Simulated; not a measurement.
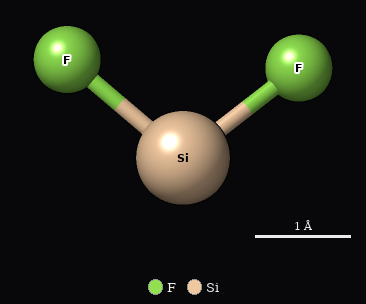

Fig. 1: The input geometry (ball-and-stick view, seen at a tilt). Bond lengths as drawn: F–Si 1.60 Å.

## Single-point calculation of SiF2

System: SiF2.
Method: PBE/pcseg-1, RKS.

The input
```yaml
crystal:
  periodic: [false, false, false]
  atoms:
    - {symbol: F, position_ang: [0.166300, 1.246800, 0.229400]}
    - {symbol: Si, position_ang: [-0.594900, -0.046400, -0.330100]}
    - {symbol: F, position_ang: [0.428600, -1.200400, 0.100700]}
basis:
  gaussian:
    orbitals: pcseg-1.json
hamiltonian:
  xc: pbe
```

Hardware: 1 thread of Intel Xeon @ 2.70GHz, 189 GiB of memory available, shared host.

Run as:
```bash
dft run in.yaml --threads 1 --pin off --max-ram 2610MiB --events-out events.jsonl --progress --plain --runs-dir runs
```

Output
```
Functional definition: PBE
  name "PBE"
  parameter kappa = 0.804
  parameter beta = 0.06672455060314922
  exchange = pbe_x(kappa = kappa, mu = beta*pi^2/3)
  correlation = pbe_c(beta = beta)
483 factors; their error is unknown
mean field evaluation 1: about -13299.7195 eV, gradient 4.7e1 eV
mean field evaluation 2: about -13283.1044 eV, gradient 1.1e2 eV
mean field evaluation 4: about -13303.0173 eV, gradient 1.4e0 eV
mean field evaluation 8: about -13302.9866 eV, gradient 4.5e-2 eV
mean field -13302.98660129 eV, -488.8757405093 hartree, gradient 5.7e-6 eV, S^2 0.000000; 0 other end points of the search recorded, 0 dependent functions left out
reference -13302.98663234 eV, -488.8757416504 hartree; 16, 16 occupied and 30, 30 virtual orbitals, 483 factors
Total energy: -13302.98663234 eV, -488.8757416504 hartree
```

Summary

| quantity | value |
| --- | --- |
| outcome | converged |
| total energy | −488.875742 hartree |
| basis functions | 46 |
| SCF solution under orbital rotations | stable |
| wall time | 0.99 s |
| peak memory | 0.085 GiB |
